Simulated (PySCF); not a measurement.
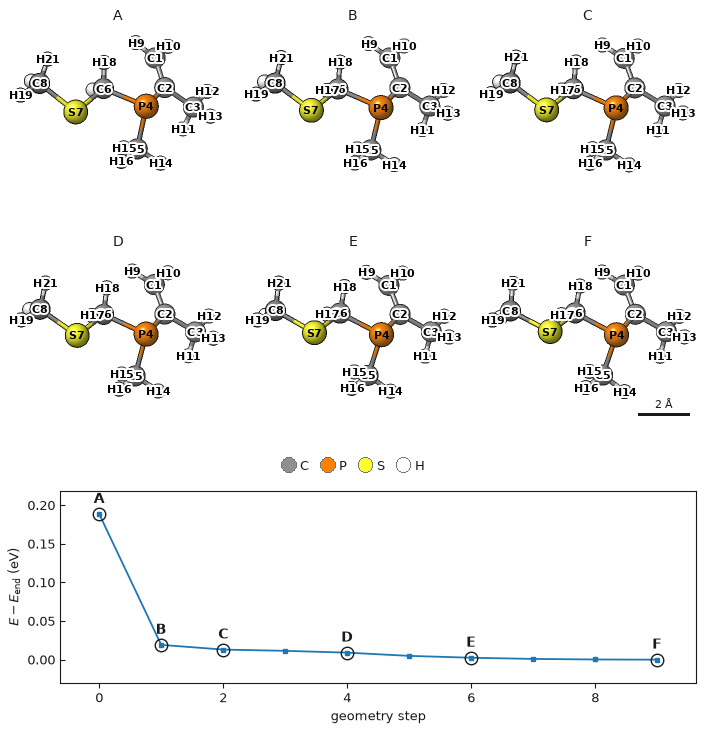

Frames of a relaxation of C₆H₁₃PS, marked on the history of the run. Style: ball-and-stick. Shown from a free direction.

The start comes from GFN2-xTB. Its atoms were then displaced at random by about 0.01 Å.

The calculation used PBE0-D3(BJ)/def2-SVP geometry optimisation, gas phase in PySCF 2.14.0, density-fitted response routines. 

Describe the path.

After 9 geometry steps the energy has fallen by 0.189 eV. The largest move after the best rigid fit is that of the S atom, 0.43 Å. By element the largest moves are S 0.43 Å, H 0.41 Å, C 0.25 Å, P 0.13 Å. Near-neighbour distances that change, for instance: C–C 1.309 → 1.340 Å, C–H 1.072 → 1.100 Å, C–S 1.837 → 1.811 Å, C–P 1.863 → 1.838 Å. Bond angles that change, for instance: S–C–H 107.7° → 111.5°, C–C–H 126.2° → 123.0°, H–C–H 113.4° → 116.4°. Among other motions, groups turn about C–S by about 20°. From step 0 to 1: an H atom moves most (0.20 Å), energy −0.169 eV. From step 1 to 2: an H atom moves most (0.08 Å), energy −0.006 eV. From step 2 to 4: an H atom moves most (0.06 Å), energy −0.004 eV. From step 4 to 6: an H atom moves most (0.23 Å), energy −0.007 eV. From step 6 to 9: an H atom moves most (0.08 Å), energy −0.002 eV.

| step | E − E(0), eV |
| --- | --- |
| 0 | 0.0000 |
| 1 | -0.1694 |
| 2 | -0.1755 |
| 3 | -0.1771 |
| 4 | -0.1795 |
| 5 | -0.1836 |
| 6 | -0.1861 |
| 7 | -0.1876 |
| 8 | -0.1883 |
| 9 | -0.1885 |

Timing: the PBE0-D3(BJ)/def2-SVP geometry optimisation behind this (21 atoms in its input) needed 3.5 min of wall time on one thread of Arm Neoverse V1, with a peak memory of 0.77 GiB. The host was shared with other jobs.
